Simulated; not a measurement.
# CH₈SSi₃: a changed input and its effect

System: CH₈SSi₃.
Method of the first run: RKS wB97X-V/def2-TZVPP.

The geometry comes from this level: PBE0-D4/def2-TZVP. Text and figures count atoms from 1; the logs count them from 0 in places.

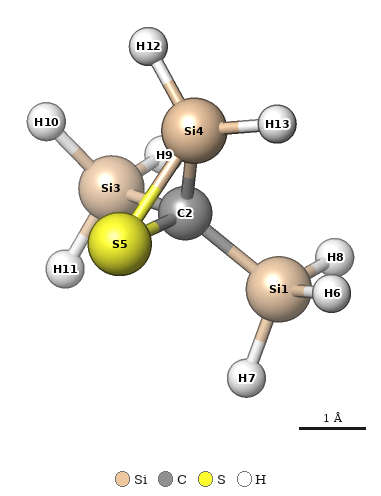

Fig. 1: The structure as given in the input (ball-and-stick view, seen at a tilt; atoms are numbered from 1 in the order of the input). Bond lengths as drawn: C–S 1.90 Å, C–Si 1.84 to 1.86 Å, H–Si 1.48 to 1.49 Å and S–Si 2.09 Å.

### The input, the first run
```yaml
crystal:
  periodic: [false, false, false]
  atoms:
    - {symbol: Si, position_ang: [-1.749489, 0.116691, -0.450878]}
    - {symbol: C, position_ang: [0.087350, 0.121834, -0.131628]}
    - {symbol: Si, position_ang: [1.025939, -1.488738, -0.163621]}
    - {symbol: Si, position_ang: [0.775954, 1.494264, 0.885159]}
    - {symbol: S, position_ang: [0.957130, 1.435418, -1.193047]}
    - {symbol: H, position_ang: [-2.286683, 1.490818, -0.272803]}
    - {symbol: H, position_ang: [-2.026826, -0.343144, -1.836657]}
    - {symbol: H, position_ang: [-2.420966, -0.806459, 0.505143]}
    - {symbol: H, position_ang: [0.411599, -2.445137, 0.798123]}
    - {symbol: H, position_ang: [2.441574, -1.244307, 0.216829]}
    - {symbol: H, position_ang: [0.978915, -2.081524, -1.525659]}
    - {symbol: H, position_ang: [1.980499, 1.240237, 1.702584]}
    - {symbol: H, position_ang: [-0.154496, 2.475246, 1.481455]}
basis:
  gaussian: {orbitals: def2-TZVPP}
hamiltonian: {xc: {name: wB97X-V}}
output: {orbitals: {seedname: orbitals}}
```

Launched with:
```bash
dft run in.yaml --threads 4 --pin off --events-out ev --progress --plain --max-ram 10444MiB
```

Hardware: 4 threads of Arm Neoverse V2, 23 GiB of memory available, shared host.

### Output (the first run)
```
Functional definition: wB97X-V
  parameter omega = 0.3/bohr
  parameter cx = 0.167
  parameter cx1 = 0.603
  parameter cx2 = 1.194
  parameter css0 = 0.556
  parameter css1 = -0.257
  parameter cos0 = 1.219
  parameter cos1 = -1.850
  parameter b = 6.0
  parameter c = 0.01
  exchange = spin_sum(e_x_unif_sr(omega)*poly(b97_u_x, 1 - cx, cx1, cx2)) + cx*exact_x_sr(omega) + exact_x_lr(omega)
  correlation = spin_sum(e_c_pw_same_spin*poly(b97_u_same, css0, css1))
      + integral(e_c_pw_opposite_spin*poly(b97_u_opposite, cos0, cos1)) + vv10(b, c)
1816 factors; their error is unknown
406 factors; integrals over basis functions are off by at most 1.0e-5 eV
mean field evaluation 1: about -35628.9339 eV, gradient 3.2e1 eV
mean field evaluation 2: about -35629.3675 eV, gradient 3.0e1 eV
mean field evaluation 4: about -35631.5301 eV, gradient 1.5e0 eV
mean field evaluation 8: about -35631.5468 eV, gradient 8.1e-2 eV
mean field evaluation 16: about -35631.5662 eV, gradient 6.8e-5 eV
mean field -35631.56622166 eV, -1309.4359067031 hartree, gradient 2.2e-5 eV, S^2 0.000000; 0 other end points of the search recorded, 0 dependent functions left out
reference -35631.56621903 eV, -1309.4359066062 hartree; 36, 36 occupied and 275, 275 virtual orbitals, 1816 factors
Total energy: -35631.56621903 eV, -1309.4359066062 hartree
```

For the second run the input was changed thus:
```diff
-hamiltonian: {xc: {name: wB97X-V}}
+hamiltonian: {xc: pbe0, dispersion: d4}
```

Predict how the results change.

The total energies belong to different models, so their difference says nothing on which is more stable or more accurate. The HOMO goes from −9.31 to −7.01 eV. The LUMO goes from 1.23 to −0.75 eV. On the same kind of shared host the second run took about 0.46 times as long.

### Output (the second run)
```
Functional definition: PBE0
  parameter a = 0.25
  parameter kappa = 0.804
  parameter beta = 0.06672455060314922
  exchange = (1 - a)*pbe_x(kappa = kappa, mu = beta*pi^2/3) + a*exact_x
  correlation = pbe_c(beta = beta)
1840 factors; their error is unknown
mean field evaluation 1: about -35616.2061 eV, gradient 4.9e1 eV
mean field evaluation 2: about -35604.3761 eV, gradient 7.9e1 eV
mean field evaluation 4: about -35621.8467 eV, gradient 3.0e0 eV
mean field evaluation 8: about -35621.8651 eV, gradient 6.6e-2 eV
mean field evaluation 16: about -35621.9214 eV, gradient 6.4e-5 eV
mean field -35621.92135290 eV, -1309.0814643136 hartree, gradient 6.4e-5 eV, S^2 0.000000; 0 other end points of the search recorded, 0 dependent functions left out
reference -35621.92139278 eV, -1309.0814657791 hartree; 36, 36 occupied and 275, 275 virtual orbitals, 1840 factors
Total energy: -35622.30516615 eV, -1309.0955691903 hartree
```

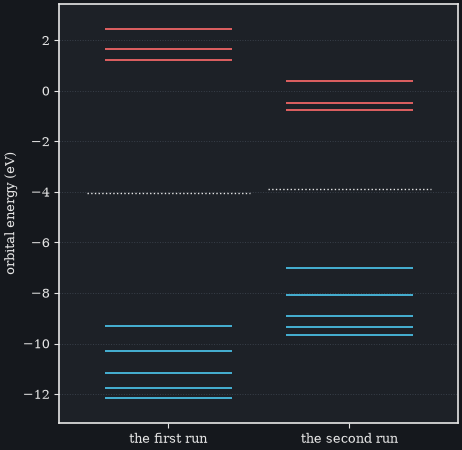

Fig. 2: The five highest filled and three lowest empty orbital energies of the two runs; the dotted lines part filled from empty levels. The HOMO–LUMO gap is 10.54 eV in the first run and 6.26 eV in the second run.

### The two runs side by side

```tsv
quantity	the first run	the second run
outcome	converged	converged
total energy (hartree)	−1309.435907	−1309.095569
HOMO (eV)	−9.31	−7.01
LUMO (eV)	1.23	−0.75
basis functions	311	311
wall time (shared host)	12 s	5.5 s
```
